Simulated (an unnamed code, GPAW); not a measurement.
# How Ca3GeS (model structure) absorbs and reflects light

Aim: the dielectric function of Ca3GeS (model structure), and the optical constants that follow from it. The structure is a model built here, which may or may not match a known phase. It was built so: All O replaced by S and Sn replaced by Ge in the Pm-3m structure of Ca3SnO. The cell is first relaxed with the unnamed code.

Program: GPAW 26.7.0. Level of theory: DFT, PBE, plane-wave PAW (GPAW data sets), scalar-relativistic, RPA, optical limit. Results are calculated unless marked as measured.

## 1. The starting structure

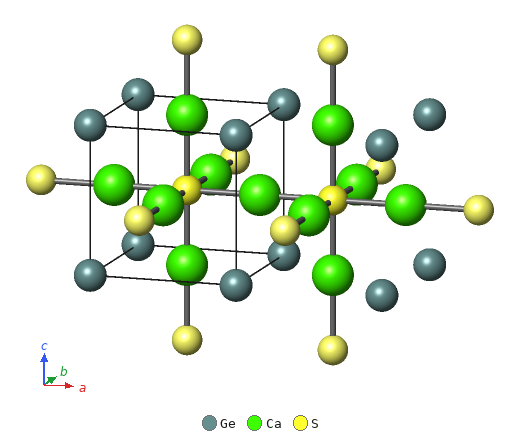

Start, viewed slightly off an axis; germanium teal, calcium green, sulfur yellow. 2×1×1 cells are drawn. Some periodic images of atoms are drawn too.

## 2. Relaxation

The structure was built or cut out here, so it is relaxed before any spectrum is computed.

This step: DFT, PBE, plane-wave PAW, default files, scalar-relativistic, relaxation (unnamed code).

Contents of input.yaml:

```yaml
crystal:
  lattice:
    - [4.95270668, 0.0, 0.0]
    - [0.0, 4.95270668, 0.0]
    - [0.0, 0.0, 4.95270668]
  atoms:
    - { symbol: Ge, position: [0.0, 0.0, 0.0] }
    - { symbol: Ca, position: [0.5, 0.5, 0.0] }
    - { symbol: Ca, position: [0.5, 0.0, 0.5] }
    - { symbol: Ca, position: [0.0, 0.5, 0.5] }
    - { symbol: S, position: [0.5, 0.5, 0.5] }
kpoints:
  mp_grid: { grid: [5, 5, 5] }
scf:
  occupations: { method: fermi_dirac, width: 0.05 }
hamiltonian:
  xc: pbe
output:
  forces: true
  stress: true
relax:
  f_tol: 0.02
  max_steps: 50
  cell: {}
```

Launch:

```console
$ dft run input.yaml --threads 1 --pin off --max-ram 4096MiB --backend cpu --events-out ev --progress --plain --runs-dir out
```

Numbers of over 12 decimals in the logs are rounded to 6 here.

The program printed:

```text
Engine: dft, aarch64-unknown-linux-gnu
Pseudopotentials: kind: paw
Pseudopotential: Ge, paw, valence charge 14, recommended cutoff 420 eV (normal), Ge.paw
Pseudopotential: Ca, paw, valence charge 10, recommended cutoff 420 eV (normal), Ca.paw
Pseudopotential: S, paw, valence charge 6, recommended cutoff 420 eV (normal), S.paw
Functional definition: PBE
  parameter kappa = 0.804
  parameter beta = 0.066725
  exchange = pbe_x(kappa = kappa, mu = beta*pi^2/3)
  correlation = pbe_c(beta = beta)
Crystal: 5 atoms, lattice volume = 121.486 Å³
Basis set: ecut = 420 eV, 2373 PW (Γ), exchange–correlation on 72×72×72 points (8 copies of the dense FFT grid, shifted against one another)
Bands: 30, of which v1, the nominal top of the filled ones, is band 25 counted from 1 (24 counted from 0)
Symmetry: 48 space group operations
Space group: Pm-3m (ITA 221), of the structure as read, at distance tolerance 5.0e-5 Å
k-points: 10 of 125
Non-local potential: Ge, projectors of the file, l = 0: 2, l = 1: 2, l = 2: 3, l = 3: 1
Non-local potential: Ca, projectors of the file, l = 0: 3, l = 1: 2, l = 2: 2
Non-local potential: S, projectors of the file, l = 0: 2, l = 1: 2, l = 2: 2
PAW form: soft (Blöchl's): semilocal exchange-correlation on the pseudo side does not see the compensation charge
PAW one-centre angular grid: Ge, 590 points (default); XC on 64 Gauss nodes
PAW one-centre angular grid: Ca, 110 points (default); XC on 64 Gauss nodes
PAW one-centre angular grid: S, 110 points (default); XC on 64 Gauss nodes
Initial density: superposition of atomic densities (neutral atoms: chi_scale 0, normalization atom), corrected by the library's trained network
Initial wavefunctions: pseudopotential atomic-orbital guess
Functional: x = pbe(κ = 0.804, μ = 0.219515), c = pbe(β = 0.066725)
SCF iter   1: F=—  HF=-10651.718656 eV  |F-HF|=—  |Δ(HF+E_count)|=         —  Δρ=1.89e-3  dr2=9.27e-3  ethr=1.77e-3  ⟨swp⟩=10.2  Hψ=3406  notcnv=0  defer=2
automatic band count: the SCF goes on with 35 bands, as 30 were too few: the levels above may hold too much charge
preconditioner: auto → Kerker (q_TF=auto, 2.353 Å⁻¹)  [metal: Δε(μ)=0.092 eV  Ē_g=6.296 eV  σ=0.050 eV  W_gap=0.40  n_scr=26 (ndim 8)  ℏωp=12.6 eV  f_vac=0.000  D(μ)=0.59/eV (n_scr^D=0)]
SCF iter   2: F=—  HF=-10651.716222 eV  |F-HF|=—  |Δ(HF+E_count)|=   2.43e-3  Δρ=1.24e-3  dr2=4.56e-3  ethr=1.85e-5  ⟨swp⟩=2.0  Hψ=503  notcnv=0  defer=4
SCF iter   3: F=—  HF=-10651.715167 eV  |F-HF|=—  |Δ(HF+E_count)|=   1.05e-3  Δρ=5.96e-4  dr2=4.57e-4  ethr=9.12e-6  ⟨swp⟩=2.0  Hψ=430  notcnv=0  defer=5
SCF iter   4: F=—  HF=-10651.715054 eV  |F-HF|=—  |Δ(HF+E_count)|=   1.13e-4  Δρ=2.14e-4  dr2=9.85e-5  ethr=9.14e-7  ⟨swp⟩=2.0  Hψ=532  notcnv=0  defer=5
SCF iter   5: F=—  HF=-10651.715027 eV  |F-HF|=—  |Δ(HF+E_count)|=   2.72e-5  Δρ=9.65e-5  dr2=2.83e-5  ethr=1.97e-7  ⟨swp⟩=2.0  Hψ=547  notcnv=0  defer=5
SCF iter   6: F=—  HF=-10651.715014 eV  |F-HF|=—  |Δ(HF+E_count)|=   1.26e-5  Δρ=2.52e-5  dr2=1.09e-6  ethr=5.65e-8  ⟨swp⟩=2.0  Hψ=549  notcnv=0  defer=5
SCF iter   7: F=-10651.715015 eV  HF=-10651.715015 eV  |F-HF|=1.46e-8  |Δ(HF+E_count)|=   3.80e-7  Δρ=6.49e-6  dr2=7.63e-8  ethr=2.00e-10  ⟨swp⟩=3.0  Hψ=1178  notcnv=0
SCF 1 converged in 7 iterations: F = -10651.715015 eV  dr2 = 7.63e-8
  greatest PAW one-centre occupation: 0.998 electrons in one spin orbital (limit 2), on the Ge atom at site 0 (counted from 0), in its partial waves of l = 2
relax step   1: F+E_penalty+E_count = -10651.71501453 eV  Δ(F+E_penalty+E_count) = +0.000e0 eV  max|allowed force component| = 1.329e-28 eV/Å  Δτ_max = 0.0000 Å  P = +10.018 GPa  Ω = 121.486 Å³  (7 SCF iters, dr2 threshold 1.00e-7 eV, accepted)
Crystal: 5 atoms, lattice volume = 140.098 Å³
Basis set: ecut = 420 eV, 2777 PW (Γ), exchange–correlation on 72×72×72 points (8 copies of the dense FFT grid, shifted against one another)
Bands: 35, of which v1, the nominal top of the filled ones, is band 25 counted from 1 (24 counted from 0)
Initial density: handed on by an earlier stage of this run
Initial wavefunctions: those handed on with the density
iter 1 solved again at ethr=6.11e-4 eV; its pass at ethr=3.10e-3 eV (dr2=3.06e-1 eV) is discarded
SCF iter   1: F=—  HF=-10652.400420 eV  |F-HF|=—  |Δ(HF+E_count)|=         —  Δρ=7.28e-3  dr2=3.05e-1  ethr=6.11e-4  ⟨swp⟩=1.3  Hψ=1946  notcnv=0
preconditioner: auto → Resta (q_TF=auto, 2.298 Å⁻¹)  ε∞=4.8  [insulator: Δε(μ)=0.332 eV  Ē_g=6.004 eV  σ=0.050 eV  W_gap=0.93  n_scr=26 (ndim 8)  ℏωp=11.7 eV  f_vac=0.000  D(μ)=0.08/eV (n_scr^D=0)  ε∞_Penn≈4.8]
SCF iter   2: F=—  HF=-10652.328546 eV  |F-HF|=—  |Δ(HF+E_count)|=   7.19e-2  Δρ=2.70e-3  dr2=2.89e-2  ethr=6.10e-4  ⟨swp⟩=2.5  Hψ=488  notcnv=0
SCF iter   3: F=—  HF=-10652.323489 eV  |F-HF|=—  |Δ(HF+E_count)|=   5.06e-3  Δρ=1.38e-3  dr2=3.46e-3  ethr=5.78e-5  ⟨swp⟩=2.2  Hψ=723  notcnv=0  defer=10
SCF iter   4: F=—  HF=-10652.323549 eV  |F-HF|=—  |Δ(HF+E_count)|=   5.98e-5  Δρ=7.41e-4  dr2=1.27e-3  ethr=6.93e-6  ⟨swp⟩=2.0  Hψ=504  notcnv=0  defer=10
SCF iter   5: F=—  HF=-10652.323673 eV  |F-HF|=—  |Δ(HF+E_count)|=   1.24e-4  Δρ=1.75e-4  dr2=6.86e-5  ethr=2.54e-6  ⟨swp⟩=2.0  Hψ=398  notcnv=0  defer=10
SCF iter   6: F=—  HF=-10652.323499 eV  |F-HF|=—  |Δ(HF+E_count)|=   1.74e-4  Δρ=3.63e-5  dr2=1.63e-6  ethr=1.37e-7  ⟨swp⟩=2.9  Hψ=546  notcnv=0  defer=10
SCF iter   7: F=-10652.323499 eV  HF=-10652.323499 eV  |F-HF|=4.67e-8  |Δ(HF+E_count)|=   1.23e-7  Δρ=8.06e-6  dr2=9.36e-8  ethr=1.00e-9  ⟨swp⟩=4.0  Hψ=1122  notcnv=0
SCF 2 converged in 7 iterations: F = -10652.323499 eV  dr2 = 9.36e-8
relax step   2: F+E_penalty+E_count = -10652.32349888 eV  Δ(F+E_penalty+E_count) = -6.085e-1 eV  max|allowed force component| = 6.193e-30 eV/Å  Δτ_max = 0.0000 Å  P = +1.446 GPa  Ω = 140.098 Å³  energy of the carried Pulay correction = -1.100e-3 eV  (7 SCF iters, dr2 threshold 5.00e-7 eV, accepted)
Crystal: 5 atoms, lattice volume = 143.809 Å³
Basis set: ecut = 420 eV, 2801 PW (Γ), exchange–correlation on 72×72×72 points (8 copies of the dense FFT grid, shifted against one another)
iter 1 solved again at ethr=1.75e-5 eV; its pass at ethr=3.10e-3 eV (dr2=8.74e-3 eV) is discarded
SCF iter   1: F=—  HF=-10652.345855 eV  |F-HF|=—  |Δ(HF+E_count)|=         —  Δρ=1.23e-3  dr2=8.68e-3  ethr=1.75e-5  ⟨swp⟩=2.1  Hψ=1820  notcnv=0
preconditioner: auto → Kerker (q_TF=auto, 2.288 Å⁻¹)  [metal: Δε(μ)=0.087 eV  Ē_g=5.867 eV  σ=0.050 eV  W_gap=0.41  n_scr=26 (ndim 8)  ℏωp=11.6 eV  f_vac=0.000  D(μ)=0.47/eV (n_scr^D=0)]
SCF iter   2: F=—  HF=-10652.344324 eV  |F-HF|=—  |Δ(HF+E_count)|=   1.53e-3  Δρ=6.44e-4  dr2=2.30e-3  ethr=1.74e-5  ⟨swp⟩=2.0  Hψ=376  notcnv=0
SCF iter   3: F=—  HF=-10652.343891 eV  |F-HF|=—  |Δ(HF+E_count)|=   4.32e-4  Δρ=2.60e-4  dr2=1.74e-4  ethr=4.60e-6  ⟨swp⟩=2.4  Hψ=465  notcnv=0
SCF iter   4: F=—  HF=-10652.343641 eV  |F-HF|=—  |Δ(HF+E_count)|=   2.50e-4  Δρ=1.45e-4  dr2=6.66e-5  ethr=3.48e-7  ⟨swp⟩=2.0  Hψ=571  notcnv=0
SCF iter   5: F=—  HF=-10652.343629 eV  |F-HF|=—  |Δ(HF+E_count)|=   1.24e-5  Δρ=5.10e-5  dr2=9.34e-6  ethr=1.33e-7  ⟨swp⟩=2.0  Hψ=570  notcnv=0
SCF iter   6: F=-10652.343627 eV  HF=-10652.343627 eV  |F-HF|=3.62e-8  |Δ(HF+E_count)|=   1.41e-6  Δρ=1.17e-5  dr2=4.01e-7  ethr=1.00e-9  ⟨swp⟩=3.0  Hψ=1315  notcnv=0
SCF 3 converged in 6 iterations: F = -10652.343627 eV  dr2 = 4.01e-7
relax step   3: F+E_penalty+E_count = -10652.34362745 eV  Δ(F+E_penalty+E_count) = -2.013e-2 eV  max|allowed force component| = 5.673e-30 eV/Å  Δτ_max = 0.0000 Å  P = +0.339 GPa  Ω = 143.809 Å³  energy of the carried Pulay correction = -1.301e-3 eV  (6 SCF iters, dr2 threshold 5.00e-7 eV, accepted)
[...]
relax step   4: F+E_penalty+E_count = -10652.34487774 eV  Δ(F+E_penalty+E_count) = -1.250e-3 eV  max|allowed force component| = 6.311e-30 eV/Å  Δτ_max = 0.0000 Å  P = +0.022 GPa  Ω = 144.985 Å³  energy of the carried Pulay correction = -1.364e-3 eV  (6 SCF iters, dr2 threshold 2.87e-7 eV, accepted)
[...]
relax step   5: F+E_penalty+E_count = -10652.34773561 eV  Δ(F+E_penalty+E_count) = -2.858e-3 eV  max|allowed force component| = 6.870e-30 eV/Å  Δτ_max = 0.0000 Å  P = +0.058 GPa  Ω = 144.985 Å³  stress off target by 5.81e-2 GPa  SCF on the basis re-selected at this cell (its energy is not comparable with the rows above)  (9 SCF iters)
[...]
relax step   6: F+E_penalty+E_count = -10652.34776394 eV  Δ(F+E_penalty+E_count) = -2.832e-5 eV  max|allowed force component| = 7.008e-30 eV/Å  Δτ_max = 0.0000 Å  P = +0.002 GPa  Ω = 145.202 Å³  energy of the carried Pulay correction = -1.249e-5 eV  (6 SCF iters, dr2 threshold 8.45e-9 eV, accepted)
iter 1 solved again at ethr=1.66e-6 eV; its pass at ethr=3.10e-3 eV (dr2=8.28e-4 eV) is discarded
SCF iter   1: F=—  HF=-10652.348007 eV  |F-HF|=—  |Δ(HF+E_count)|=         —  Δρ=5.30e-6  dr2=1.21e-8  ethr=1.66e-6  ⟨swp⟩=2.6  Hψ=2696  notcnv=0
eigensolver tolerance schedule: the retry pair's looser diagonalisation over-reported the residual by 68423.34 of it (diagonalisation noise at an unbounded share of the residual, at the tolerance the schedule requests for it); recorded, not acted on — ethr = c·dr2/N_el stays at c = 1.0e-1
preconditioner: auto → Kerker (q_TF=auto, 2.284 Å⁻¹)  [metal: Δε(μ)=0.021 eV  Ē_g=5.823 eV  σ=0.050 eV  W_gap=0.10  n_scr=26 (ndim 8)  ℏωp=11.5 eV  f_vac=0.000  D(μ)=0.57/eV (n_scr^D=0)]
SCF iter   2: F=—  HF=-10652.347770 eV  |F-HF|=—  |Δ(HF+E_count)|=   2.38e-4  Δρ=2.93e-6  dr2=4.74e-9  ethr=2.42e-11  ⟨swp⟩=4.1  Hψ=899  notcnv=0
SCF iter   3: F=—  HF=-10652.347770 eV  |F-HF|=—  |Δ(HF+E_count)|=  2.82e-10  Δρ=1.89e-6  dr2=1.96e-9  ethr=9.48e-12  ⟨swp⟩=2.0  Hψ=510  notcnv=0
SCF iter   4: F=—  HF=-10652.347770 eV  |F-HF|=—  |Δ(HF+E_count)|=   2.11e-9  Δρ=1.06e-6  dr2=7.52e-10  ethr=3.92e-12  ⟨swp⟩=2.0  Hψ=464  notcnv=0
SCF iter   5: F=-10652.347770 eV  HF=-10652.347770 eV  |F-HF|=1.27e-11  |Δ(HF+E_count)|=   1.09e-9  Δρ=1.58e-7  dr2=2.12e-11  ethr=1.00e-12  ⟨swp⟩=3.6  Hψ=1472  notcnv=0
SCF 7 converged in 5 iterations: F = -10652.347770 eV  dr2 = 2.12e-11
relax step   7: F+E_penalty+E_count = -10652.34776962 eV  Δ(F+E_penalty+E_count) = -5.687e-6 eV  max|allowed force component| = 7.918e-30 eV/Å  Δτ_max = 0.0000 Å  P = +0.002 GPa  Ω = 145.202 Å³  stress off target by 2.02e-3 GPa  SCF on the basis re-selected at this cell (its energy is not comparable with the rows above)  (5 SCF iters)
basis re-selected at this cell: Δ(F+E_penalty+E_count) = -5.687e-6 eV, ΔP = -0.000 GPa vs the last step (what re-selecting the basis moved, of the pressure what is left beyond the Pulay correction that the steps carried, after the strain that the cell walked since its last selection, with what the two solves' SCF thresholds leave and, on support functions, any second-order correction that the steps lacked; it is no m [...]
SCF converged after 5 iterations
Free energy (F): -10652.347770 eV
Harris-Foulkes:  -10652.347770 eV  (|F-HF|=1.27e-11)
Internal energy: -10652.343113 eV  (E = F + TS)
E sigma→0 (E₀):  -10652.345442 eV
Entropy (-TS):   -0.004656 eV (-0.931 meV/atom)
Fermi energy:    7.045303 eV
--- Per-component energies (eV) ---
  E_band       = -635.167378
  E_kinetic    = 1052.903508
  E_local      = -5078.668495  (includes V_loc(G=0)·N_el)
  E_nonlocal   = 635.682643
  E_hartree    = 1965.030425
  E_xc         = -584.587260
  E_vxc        = -665.815494  (∫ρ·V_xc dr)
  E_paw        = -5194.130356  (= ΣΔE_a)
  E_vpaw       = -509.330767  (= ΣTr[D̂ρ^β])
  E_aug_tail   = 0.000269  (compensation charges beyond the density's cutoff)
  E_ewald      = -3448.573847
  E_smearing   = -0.004656  (= −TS)
  E_closure    = -0.000000  (closes the sum)
  Σ components = -10652.347770   (vs F -10652.347770, Δ=0.00e0)
--- Forces (eV/Å), atoms counted from 1 ---
  atom   1  Ge    -0.00000000    -0.00000000     0.00000000
  atom   2  Ca     0.00000000     0.00000000    -0.00000000
  atom   3  Ca    -0.00000000    -0.00000000     0.00000000
  atom   4  Ca    -0.00000000     0.00000000    -0.00000000
  atom   5  S      0.00000000    -0.00000000    -0.00000000
  max |Σ_I F_I| component: 1.83e-29 eV/Å
--- Stress (GPa, compression-positive) ---
        0.002018       0.000000       0.000000
        0.000000       0.002018       0.000000
        0.000000       0.000000       0.002018
  P = ⅓ Tr σ = 0.0020 GPa (0.020 kbar)
--- Relaxed structure (5 steps of the walk, 5 accepted, 2 SCFs on fresh bases) ---
  F+E_penalty+E_count = -10652.34776962 eV   max|allowed force component| = 7.918e-30 eV/Å   (the final SCF, on the basis selected at the relaxed cell)
  cell:  # Å, volume = 145.2021 Å³
    - [5.256028, 0, 0]
    - [0, 5.256028, 0.0]
    - [0, 0.0, 5.256028]
  atoms:
    - { symbol: Ge, position: [0, 0, 0] }
    - { symbol: Ca, position: [0.5, 0.5, 0] }
    - { symbol: Ca, position: [0.5, 0, 0.5] }
    - { symbol: Ca, position: [0, 0.5, 0.5] }
    - { symbol: S, position: [0.5, 0.5, 0.5] }
```

It took 16 s on 1 thread of Arm Neoverse V2, shared host; peak memory 0.39 GiB.

Step by step:

```tsv
step	energy less that of the first step (eV)	largest force component (eV/Å)	pressure (GPa)	volume (Å³)
1	0.0000	0.0000	10.02	121.49
2	-0.6085	0.0000	1.45	140.10
3	-0.6286	0.0000	0.34	143.81
4	-0.6299	0.0000	0.02	144.98
5*	-0.6327	0.0000	0.06	144.98
6	-0.6327	0.0000	0.00	145.20
7*	-0.6328	0.0000	0.00	145.20
```

Relaxation steps marked * repeat the geometry before them on a plane-wave basis chosen anew for their cell, so energy and pressure can jump there.

Forces are held to the 48 operations that the run works with; a distortion that breaks them can't arise in this run.

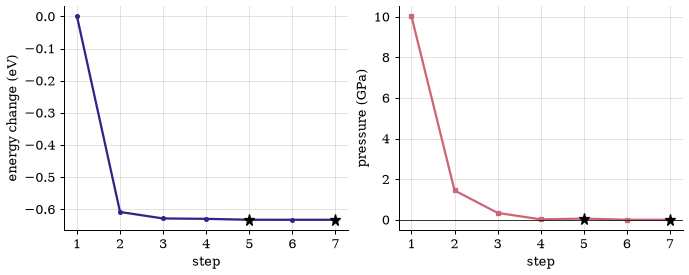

Energy and pressure along the relaxation. Stars mark steps on a basis chosen anew.

```tsv
conventional cell, symmetrised	before	after	change
a (Å)	4.953	5.256	+6.1 %
b (Å)	4.953	5.256	+6.1 %
c (Å)	4.953	5.256	+6.1 %
volume (Å³/atom)	24.30	29.04	+19.5 %
```

The relaxed structure:

```xyz
5
Lattice="5.2560 0.0000 0.0000 0.0000 5.2560 0.0000 0.0000 0.0000 5.2560" Properties=species:S:1:pos:R:3 pbc="T T T"
Ge    0.0000    0.0000    0.0000
Ca    2.6280    2.6280    0.0000
Ca    2.6280    0.0000    2.6280
Ca    0.0000    2.6280    2.6280
S     2.6280    2.6280    2.6280
```

The relaxation ends with a pressure of 0.00 GPa.

(Part 1 of 3 ends here.)

[Machine, clock and banner lines and Python warnings are left out of the logs.]

[Logs are printed without paths, hosts, clocks, repeated set-up lines and the standing remarks that a program may print on its own settings, such as how far it seeks lower states.]

[Hosts, paths, dates, database ids (printed as entryN), source tags and the programs' standing remarks are cut or masked in the printed files.]
